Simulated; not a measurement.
## Nudged elastic band of NiSi20H8F3 (part 1 of 3)

- system: NiSi20H8F3 (slab, 32 atoms in the cell)
- method: DFT PBEsol, scalar-relativistic, plane waves, PAW, PAW set soft_1, spin-polarised

The run did not end well. One setting was made poor on purpose. The input holds or restrains some coordinates. It belongs to a series of runs on one base structure; here: band between the two ends.

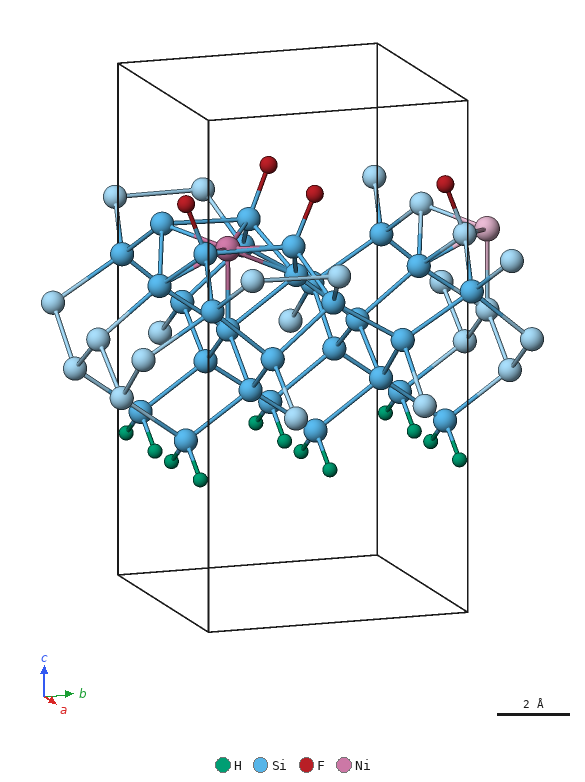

Fig. 1: The input geometry (ball-and-stick view of the cell of the calculation, with the vacuum cut short, seen slightly off an axis; neighbours outside the cell are drawn fainter). An atom can appear more than once, as a periodic image.

## Input file
```yaml
crystal:
  lattice:
    - [7.67918, 0.0, 0.0]
    - [0.0, 7.67918, 0.0]
    - [0.0, 0.0, 20.79802]
  atoms:
    - { symbol: H, position: [0.409392, 0.0, 0.0480815] }
    - { symbol: H, position: [0.090608, 0.0, 0.0480815] }
    - { symbol: H, position: [0.909392, 0.0, 0.0480815] }
    - { symbol: H, position: [0.590608, 0.0, 0.0480815] }
    - { symbol: H, position: [0.409392, 0.5, 0.0480815] }
    - { symbol: H, position: [0.090608, 0.5, 0.0480815] }
    - { symbol: H, position: [0.909392, 0.5, 0.0480815] }
    - { symbol: H, position: [0.590608, 0.5, 0.0480815] }
    - { symbol: Si, position: [0.25, 0.0, 0.089696] }
    - { symbol: Si, position: [0.75, 0.0, 0.089696] }
    - { symbol: Si, position: [0.25, 0.5, 0.089696] }
    - { symbol: Si, position: [0.75, 0.5, 0.089696] }
    - { symbol: Si, position: [0.25183325, 0.24981023, 0.15281452] }
    - { symbol: Si, position: [0.74906109, 0.25006258, 0.15229534] }
    - { symbol: Si, position: [0.2427495, 0.74960255, 0.15568231] }
    - { symbol: Si, position: [0.7571614, 0.75022924, 0.155786] }
    - { symbol: Si, position: [-0.00015921, 0.24789072, 0.2147041] }
    - { symbol: Si, position: [0.50123734, 0.24970282, 0.21617551] }
    - { symbol: Si, position: [0.00014311, 0.74930125, 0.22737032] }
    - { symbol: Si, position: [0.4997649, 0.74954917, 0.21599276] }
    - { symbol: Si, position: [0.00191825, 0.01509062, 0.28706652] }
    - { symbol: Si, position: [0.49653504, -0.01309918, 0.2831923] }
    - { symbol: Si, position: [-0.0015528, 0.48191331, 0.2861696] }
    - { symbol: Si, position: [0.49969012, 0.51312895, 0.28401129] }
    - { symbol: Si, position: [0.25425581, 0.08152763, 0.34718389], spin: 0.2 }
    - { symbol: Si, position: [0.74446246, 0.07769869, 0.34412916] }
    - { symbol: Si, position: [0.25280297, 0.41580187, 0.34426279] }
    - { symbol: Si, position: [0.74511781, 0.41664498, 0.34513156] }
    - { symbol: F, position: [0.755551, -0.00089833, 0.41601593] }
    - { symbol: F, position: [0.24093373, 0.49671309, 0.41575629] }
    - { symbol: F, position: [0.76070897, 0.49362897, 0.41703985] }
    - { symbol: Ni, position: [0.49999986, 0.24932341, 0.32743674], spin: 0.12 }
magnetization:
  spin_polarized: true
basis:
  ecutwfc: 420.0
kpoints:
  mp_grid: { grid: [2, 2, 1] }
hamiltonian:
  xc: pbesol
  pseudopotentials: { kind: paw, paw: { folder: soft_1 } }
scf:
  occupations: { method: gaussian, width: 0.05 }
  lower_state_search: "off"
  max_iter: 80
neb:
  images: 2
  f_tol: 0.05
  max_iterations: 50
  order_check: false
  climbing: false
  constraints: [{ sites: [0, 1, 2, 3, 4, 5, 6, 7, 8, 9, 10, 11] }]
  final_atoms:
    - { symbol: H, position: [0.40939201, 0.0, 0.0480815] }
    - { symbol: H, position: [0.09060797, 0.0, 0.0480815] }
    - { symbol: H, position: [0.90939198, 0.0, 0.0480815] }
    - { symbol: H, position: [0.59060795, 0.0, 0.0480815] }
    - { symbol: H, position: [0.40939201, 0.49999998, 0.0480815] }
    - { symbol: H, position: [0.09060797, 0.49999998, 0.0480815] }
    - { symbol: H, position: [0.90939198, 0.49999998, 0.0480815] }
    - { symbol: H, position: [0.59060795, 0.49999998, 0.0480815] }
    - { symbol: Si, position: [0.24999999, 0.0, 0.08969604] }
    - { symbol: Si, position: [0.74999997, 0.0, 0.08969604] }
    - { symbol: Si, position: [0.24999999, 0.49999998, 0.08969604] }
    - { symbol: Si, position: [0.74999997, 0.49999998, 0.08969604] }
    - { symbol: Si, position: [0.24925676, 0.24955886, 0.15410943] }
    - { symbol: Si, position: [0.74972802, 0.25060467, 0.15251985] }
    - { symbol: Si, position: [0.25665845, 0.74976114, 0.15541776] }
    - { symbol: Si, position: [0.74431594, 0.74984814, 0.15464079] }
    - { symbol: Si, position: [-0.00350418, 0.25497842, 0.21622515] }
    - { symbol: Si, position: [0.50164449, 0.24528644, 0.21568808] }
    - { symbol: Si, position: [-0.00087264, 0.74778486, 0.2160512] }
    - { symbol: Si, position: [0.50243684, 0.74556562, 0.22458195] }
    - { symbol: Si, position: [-0.01005927, -0.00813827, 0.27973221] }
    - { symbol: Si, position: [0.5095641, 0.0053947, 0.28602598] }
    - { symbol: Si, position: [-0.0045685, 0.51194768, 0.28480088] }
    - { symbol: Si, position: [0.50482109, 0.48380944, 0.28476442] }
    - { symbol: Si, position: [0.24689951, 0.10716315, 0.32058491] }
    - { symbol: Si, position: [0.75146273, 0.08496969, 0.34776195] }
    - { symbol: Si, position: [0.24829832, 0.41942236, 0.33949271] }
    - { symbol: Si, position: [0.74904529, 0.41536127, 0.34706141] }
    - { symbol: F, position: [0.74104391, -0.0021547, 0.41818293] }
    - { symbol: F, position: [0.26277329, 0.48274693, 0.41333464] }
    - { symbol: F, position: [0.73312725, 0.49728019, 0.41817322] }
    - { symbol: Ni, position: [0.99020475, 0.24812572, 0.33023155] }
```

Run on 4 threads of Intel Xeon (Granite Rapids), 32 GiB of memory available, shared host.

Run as:
```bash
dft run input.yaml --threads 4 --pin off --max-ram 10240MiB --backend cpu --events-out ev --progress --plain --runs-dir out
```

## Output
```
Warning: neb: disabling space-group detection — the band's intermediate images generally break the endpoint symmetry, so no spatial operation reduces the k-mesh or symmetrises the density, except that a semilocal band can use its path's symmetry ahead of convergence; time reversal is kept, so that k and −k are solved as one point where they differ and the mesh holds both, and exact exchange and, on two spinor components, a DFT+U term hold to it where the run has them: on two components no moment then forms, and a state that bears one, which a typed moment (crystal.atoms[].spin; refused beside efield: under a hybrid functional) reaches, can lie lower, under hf by electronvolts; crystal.symmetry.detect: false (a key that needs symmetry detection or time reversal refuses this as the deck is read) with time_reversal: false beside it drops time reversal too
Warning: [file] the record states the generating functional pbe (its physics header spells it `PBE`), which answers neither for hamiltonian.xc's functional nor for the pbesol family's — results may be inconsistent (PPs are generated against a specific XC)
Warning: [file] the record states the generating functional pbe (its physics header spells it `PBE`), which answers neither for hamiltonian.xc's functional nor for the pbesol family's — results may be inconsistent (PPs are generated against a specific XC)
Warning: [file] the record states the generating functional pbe (its physics header spells it `PBE`), which answers neither for hamiltonian.xc's functional nor for the pbesol family's — results may be inconsistent (PPs are generated against a specific XC)
Warning: [file] the record states the generating functional pbe (its physics header spells it `PBE`), which answers neither for hamiltonian.xc's functional nor for the pbesol family's — results may be inconsistent (PPs are generated against a specific XC)
Engine: dft, x86_64-unknown-linux-gnu
Pseudopotentials: kind: paw
Pseudopotential: H, paw, valence charge 1, recommended cutoff 420 eV (normal), [file]
Pseudopotential: Si, paw, valence charge 4, recommended cutoff 420 eV (normal), [file]
Pseudopotential: F, paw, valence charge 7, recommended cutoff 420 eV (normal), [file]
Pseudopotential: Ni, paw, valence charge 18, recommended cutoff 420 eV (normal), [file]
Functional definition: PBEsol
  exchange = pbesol_x
  correlation = pbesol_c
parallel-image band execution: 2 concurrent image workers
NEB image 0
Crystal: 32 atoms, lattice volume = 1226.455 Å³
Basis set: ecut = 420 eV, 23985 PW (Γ), exchange–correlation on 108×108×288 points (8 copies of the dense FFT grid, shifted against one another)
Bands: 96, of which v1, the nominal top of the filled ones, is band 64 counted from 1 (63 counted from 0)
Symmetry: 1 space group operations
k-points: 4
Non-local potential: H, projectors of the file, l = 0: 2, l = 1: 1
Non-local potential: Si, projectors of the file, l = 0: 2, l = 1: 2, l = 2: 1
Non-local potential: F, projectors of the file, l = 0: 2, l = 1: 2, l = 2: 1
Non-local potential: Ni, projectors of the file, l = 0: 3, l = 1: 2, l = 2: 3, l = 3: 1
PAW form: soft (Blöchl's): semilocal exchange-correlation on the pseudo side does not see the compensation charge
PAW frozen core: Si, regenerated for the run's functional, and the local potential with it (the file was generated under x = pbe(κ = 0.804, μ = 0.2195149727645171), c = pbe(β = 0.06672455060314922))
PAW frozen core: F, regenerated for the run's functional, and the local potential with it (the file was generated under x = pbe(κ = 0.804, μ = 0.2195149727645171), c = pbe(β = 0.06672455060314922))
PAW frozen core: Ni, regenerated for the run's functional, and the local potential with it (the file was generated under x = pbe(κ = 0.804, μ = 0.2195149727645171), c = pbe(β = 0.06672455060314922))
PAW one-centre angular grid: H, 110 points (default); XC on 64 Gauss nodes
PAW one-centre angular grid: Si, 110 points (default); XC on 64 Gauss nodes
PAW one-centre angular grid: F, 110 points (default); XC on 64 Gauss nodes
PAW one-centre angular grid: Ni, 590 points (default); XC on 64 Gauss nodes
Initial density: superposition of atomic densities (neutral atoms: chi_scale 0, normalization atom)
Starting moments: Σ|m| = 0.32 μB on 2 of 32 sites
Initial wavefunctions: pseudopotential atomic-orbital guess
Functional: x = pbesol(κ = 0.804, μ = 0.12345679012345678), c = pbesol(β = 0.046)
SCF iter   1: F=—  HF=-20766.320505 eV  |F-HF|=—  |Δ(HF+E_count)|=         —  Δρ=2.58e-2 (↑2.44e-2 ↓2.58e-2)  dr2=3.29e1  dr2_m=2.02e-2  M=0.393 μB ∫|m|=0.404 μB  β_m=0.30  ethr=3.10e-3  ⟨swp⟩=10.0  Hψ=4945  notcnv=0  defer=66
preconditioner: auto → Resta (q_TF=auto, 1.870 Å⁻¹)  ε∞=2.5  [insulator: Δε(μ)=0.076 eV  Ē_g=9.187 eV  σ=0.050 eV  W_gap=0.72  n_scr=136 (ndim 8)  ℏωp=11.3 eV  f_vac=0.517  D(μ)=5.15/eV (n_scr^D=8)  ε∞_Penn≈2.5  vacuum switching on, ρ_ref=6.1e-3 e/Å³]
spin=Collinear: Resta preconditioning applied to the charge; magnetization (m = ρ↑ − ρ↓) channel mixes plain (no charge-response kernel on spin).
SCF iter   2: F=—  HF=-20762.584531 eV  |F-HF|=—  |Δ(HF+E_count)|=    3.74e0  Δρ=3.13e-2 (↑3.13e-2 ↓3.12e-2)  dr2=3.61e1  dr2_m=2.69e-3  M=0.200 μB ∫|m|=0.261 μB  β_m=0.30  ethr=3.10e-3  ⟨swp⟩=5.0  Hψ=1576  notcnv=0  defer=216
preconditioner: auto → LDOS  [metal: Δε(μ)=0.020 eV  Ē_g=8.693 eV  σ=0.050 eV  W_gap=0.23  n_scr=136 (ndim 8)  ℏωp=11.3 eV  f_vac=0.521  D(μ)=5.94/eV (n_scr^D=18)]
spin=Collinear: LDOS preconditioning applied to the charge; magnetization (m = ρ↑ − ρ↓) channel mixes plain (no charge-response kernel on spin).
SCF iter   3: F=—  HF=-20759.539123 eV  |F-HF|=—  |Δ(HF+E_count)|=    3.05e0  Δρ=9.52e-3 (↑9.44e-3 ↓9.52e-3)  dr2=4.09e0  dr2_m=4.19e-3  M=0.410 μB ∫|m|=0.428 μB  β_m=0.30  ethr=3.10e-3  ⟨swp⟩=2.8  Hψ=1450  notcnv=0  defer=212
SCF iter   4: F=—  HF=-20758.564437 eV  |F-HF|=—  |Δ(HF+E_count)|=   9.75e-1  Δρ=8.39e-3 (↑7.73e-3 ↓8.39e-3)  dr2=3.24e0  dr2_m=3.79e-3  M=0.426 μB ∫|m|=0.449 μB  β_m=1.00  ethr=3.10e-3  ⟨swp⟩=2.8  Hψ=1240  notcnv=0  defer=212
SCF iter   5: F=—  HF=-20758.339491 eV  |F-HF|=—  |Δ(HF+E_count)|=   2.25e-1  Δρ=1.61e-3 (↑1.59e-3 ↓1.61e-3)  dr2=7.28e-2  dr2_m=3.75e-3  M=0.621 μB ∫|m|=0.646 μB  β_m=0.30  ethr=2.55e-3  ⟨swp⟩=2.0  Hψ=794  notcnv=0  defer=212
SCF iter   6: F=—  HF=-20758.362139 eV  |F-HF|=—  |Δ(HF+E_count)|=   2.26e-2  Δρ=1.89e-3 (↑1.45e-3 ↓1.89e-3)  dr2=9.97e-2  dr2_m=5.88e-3  M=0.741 μB ∫|m|=0.766 μB  β_m=1.00  ethr=5.73e-5  ⟨swp⟩=2.0  Hψ=1362  notcnv=0  defer=212
SCF iter   7: F=—  HF=-20758.393019 eV  |F-HF|=—  |Δ(HF+E_count)|=   3.09e-2  Δρ=9.54e-4 (↑9.54e-4 ↓8.28e-4)  dr2=1.46e-2  dr2_m=5.87e-3  M=0.987 μB ∫|m|=1.022 μB  β_m=1.00  ethr=5.73e-5  ⟨swp⟩=2.2  Hψ=858  notcnv=0  defer=212
SCF iter   8: F=—  HF=-20758.414424 eV  |F-HF|=—  |Δ(HF+E_count)|=   2.14e-2  Δρ=4.06e-4 (↑2.42e-4 ↓4.06e-4)  dr2=5.02e-3  dr2_m=5.63e-4  M=1.000 μB ∫|m|=1.061 μB  β_m=0.30  ethr=1.15e-5  ⟨swp⟩=2.9  Hψ=1063  notcnv=0  defer=212
SCF iter   9: F=—  HF=-20758.415029 eV  |F-HF|=—  |Δ(HF+E_count)|=   6.05e-4  Δρ=2.64e-4 (↑2.49e-4 ↓2.64e-4)  dr2=1.73e-3  dr2_m=3.22e-4  M=1.000 μB ∫|m|=1.063 μB  β_m=1.00  ethr=3.95e-6  ⟨swp⟩=2.0  Hψ=849  notcnv=0  defer=212
SCF iter  10: F=—  HF=-20758.416272 eV  |F-HF|=—  |Δ(HF+E_count)|=   1.24e-3  Δρ=8.39e-5 (↑7.25e-5 ↓8.39e-5)  dr2=2.49e-4  dr2_m=2.99e-5  M=1.000 μB ∫|m|=1.070 μB  β_m=1.00  ethr=1.36e-6  ⟨swp⟩=2.5  Hψ=930  notcnv=0  defer=212
SCF iter  11: F=—  HF=-20758.416411 eV  |F-HF|=—  |Δ(HF+E_count)|=   1.39e-4  Δρ=3.64e-5 (↑2.87e-5 ↓3.64e-5)  dr2=2.08e-5  dr2_m=8.40e-6  M=1.000 μB ∫|m|=1.072 μB  β_m=0.30  ethr=1.96e-7  ⟨swp⟩=2.5  Hψ=1081  notcnv=0  defer=212
Mixer restart at iter 11: flushing history
spin-set hold released at iteration 11 (site moments contracting): the magnetisation degrees of freedom join the quasi-Newton model from the next iteration; the mixer history was flushed
SCF iter  12: F=—  HF=-20758.416782 eV  |F-HF|=—  |Δ(HF+E_count)|=   3.71e-4  Δρ=3.46e-5 (↑3.46e-5 ↓3.15e-5)  dr2=8.04e-6  dr2_m=1.08e-5  M=1.000 μB ∫|m|=1.073 μB  β_m=0.65  ethr=1.64e-8  ⟨swp⟩=2.0  Hψ=1163  notcnv=0  defer=212
SCF iter  13: F=—  HF=-20758.416973 eV  |F-HF|=—  |Δ(HF+E_count)|=   1.91e-4  Δρ=9.39e-5 (↑4.17e-5 ↓9.39e-5)  dr2=8.43e-4  dr2_m=1.10e-5  M=1.000 μB ∫|m|=1.075 μB  β_m=0.38  ethr=6.33e-9  ⟨swp⟩=3.8  Hψ=1500  notcnv=0  defer=212  recentre
SCF iter  14: F=—  HF=-20758.416856 eV  |F-HF|=—  |Δ(HF+E_count)|=   1.17e-4  Δρ=3.08e-5 (↑3.08e-5 ↓2.28e-5)  dr2=1.25e-6  dr2_m=8.01e-6  M=1.000 μB ∫|m|=1.075 μB  β_m=0.67  ethr=6.33e-9  ⟨swp⟩=3.5  Hψ=1471  notcnv=0  defer=212
SCF iter  15: F=—  HF=-20758.416823 eV  |F-HF|=—  |Δ(HF+E_count)|=   3.29e-5  Δρ=4.09e-5 (↑2.43e-5 ↓4.09e-5)  dr2=5.36e-5  dr2_m=8.32e-7  M=1.000 μB ∫|m|=1.075 μB  β_m=0.67  ethr=9.81e-10  ⟨swp⟩=3.1  Hψ=1355  notcnv=0  defer=212
SCF iter  16: F=—  HF=-20758.416819 eV  |F-HF|=—  |Δ(HF+E_count)|=   4.52e-6  Δρ=1.46e-5 (↑1.46e-5 ↓1.35e-5)  dr2=1.03e-5  dr2_m=1.92e-8  M=1.000 μB ∫|m|=1.075 μB  β_m=0.49  ethr=9.81e-10  ⟨swp⟩=3.2  Hψ=1222  notcnv=0  defer=212
[...]
  greatest PAW one-centre occupation: 1.001 electrons in one spin orbital (limit 2), on the Ni atom at site 31 (counted from 0), in its partial waves of l = 1
NSCF: frozen V_eff on 4 k-points
```

Timing: the PBEsol path search behind this (32 atoms in its input) lasted 3.9 min of wall time on 4 threads of Intel Xeon 6975P-C (Granite Rapids). The machine was shared, so the time is rough. The program was a development build.
